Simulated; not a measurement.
# Energy cuts through the bands of the MXene W₂N

The MXene sheet W₂N, without end groups, relaxed in the plane (a = 2.758 Å in the plane for the 1 × 1 cell; the run's own cell, to which the k-points belong, is 2 × 2). On the left, the states along lines of the zone; on the right, cuts at fixed wave vector, each scaled to its own maximum. Computed with PBEsol (a plane-wave cutoff of 420 eV and 12 × 12 × 1 k-points). Zero is the Fermi level.

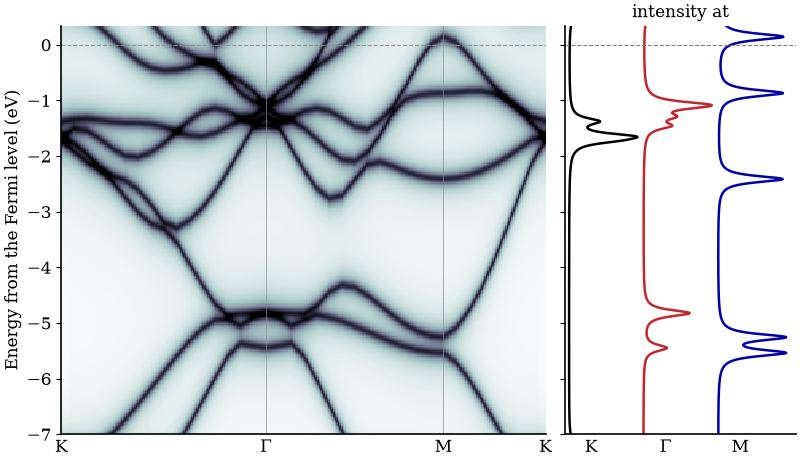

Bands cross the Fermi level on this path, so the sheet is a metal in this calculation. The curve at Γ has its uppermost filled peaks at −1.09, −1.29, −1.45 and −4.82 eV.

For this picture levels are drawn 140 meV wide (full width at half height), and joined by number between the computed points, so a crossing can look like a narrow gap; dark means much weight. No photoemission matrix elements are included. Photoemission itself sees only the part below zero. The run has no spin–orbit coupling, which matters for W.

Cost of the run (SCF, states at listed k-points and DOS, PBEsol, spin-polarised, W2N, 12 atoms, k-mesh 12×12×1, cutoff 420 eV): 3 min of wall time on 4 threads of Arm Neoverse V1, shared host.
